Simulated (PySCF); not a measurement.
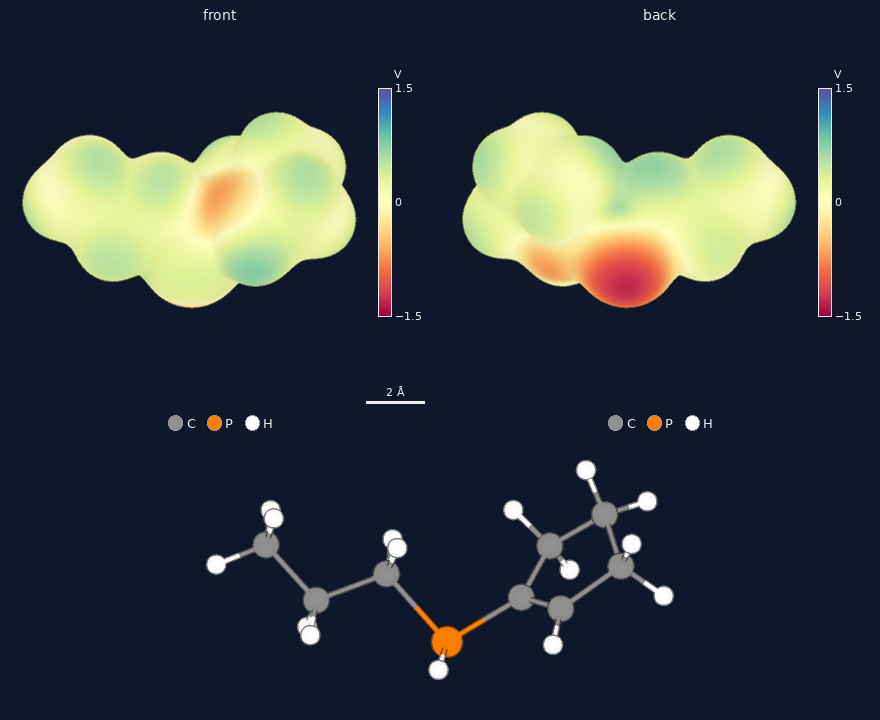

C8H15P (SMILES CCCPC1=CCCC1). The electrostatic potential painted on the density surface at 0.002 e/bohr³, seen from the front and from behind; the colour scale runs from red (negative) to blue (positive). The bare structure is drawn below in the same view.

Geometry: GFN2-xTB.

Computed with PBE0/pcSseg-1, SCF density, gas phase, non-relativistic (PySCF 2.14.0).

```yaml
atoms:
  - { symbol: C, position_ang: [-3.8562, 0.9179, 0.3092] }
  - { symbol: C, position_ang: [-2.9774, -0.0953, -0.4142] }
  - { symbol: C, position_ang: [-1.4957, 0.2023, -0.2120] }
  - { symbol: P, position_ang: [-0.4352, -1.0057, -1.1637] }
  - { symbol: C, position_ang: [1.1623, -0.6208, -0.3935] }
  - { symbol: C, position_ang: [1.9079, -1.4229, 0.3601] }
  - { symbol: C, position_ang: [3.2275, -0.8058, 0.7115] }
  - { symbol: C, position_ang: [3.0473, 0.6670, 0.3090] }
  - { symbol: C, position_ang: [1.8852, 0.6673, -0.6954] }
  - { symbol: H, position_ang: [-4.9082, 0.6918, 0.1519] }
  - { symbol: H, position_ang: [-3.6570, 0.9017, 1.3789] }
  - { symbol: H, position_ang: [-3.6620, 1.9228, -0.0604] }
  - { symbol: H, position_ang: [-3.2039, -0.0802, -1.4831] }
  - { symbol: H, position_ang: [-3.1987, -1.1006, -0.0464] }
  - { symbol: H, position_ang: [-1.2687, 1.2046, -0.5876] }
  - { symbol: H, position_ang: [-1.2337, 0.1670, 0.8492] }
  - { symbol: H, position_ang: [-0.7032, -2.1036, -0.3355] }
  - { symbol: H, position_ang: [1.6455, -2.4190, 0.6741] }
  - { symbol: H, position_ang: [4.0224, -1.2834, 0.1305] }
  - { symbol: H, position_ang: [3.4752, -0.9223, 1.7677] }
  - { symbol: H, position_ang: [3.9553, 1.0946, -0.1123] }
  - { symbol: H, position_ang: [2.7708, 1.2542, 1.1860] }
  - { symbol: H, position_ang: [1.2441, 1.5431, -0.5887] }
  - { symbol: H, position_ang: [2.2449, 0.6449, -1.7279] }
```

Q: Describe the electrostatic potential map.

A: The most negative region (about −1.3 V) lies over P4, the most positive (about +0.7 V) over H15 and H18.

Q: How polar is the molecule by this calculation?

A: Its dipole moment is 1.28 D.

Timing: the PBE0/pcSseg-1 NMR shielding run behind this (24 atoms in its input) took 51 s of wall time on one thread (processor not recorded).
